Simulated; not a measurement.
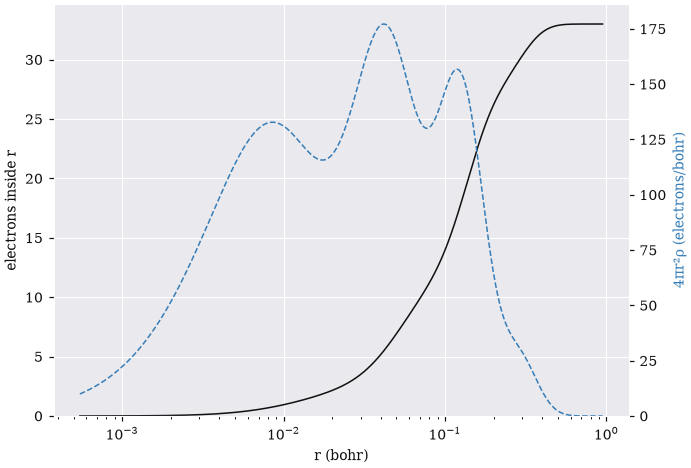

U⁵⁹⁺ (Z = 92, 33 electrons); electrons: [Ar] 3d10 4s2 4p3 (high spin). All numbers are computed, not measured: scalar-relativistic Kohn-Sham, exchange-only LDA, spin-polarised, spherical densities, point nucleus (the in-house radial solver).

The plot shows the number of electrons inside radius r (solid) and the radial density 4πr²ρ (dashed).

**What does the plot show?**

The count levels off at 33 electrons. Half of them lie within 0.117 bohr, 90 % within 0.280 bohr and 99 % within 0.445 bohr. The radial density has minima at 0.0173 and 0.0774 bohr, where the count stands at 1.8 and 10.9; these part the shells that the density resolves.

The run behind this took 0.27 s of wall time on one thread (processor not recorded).
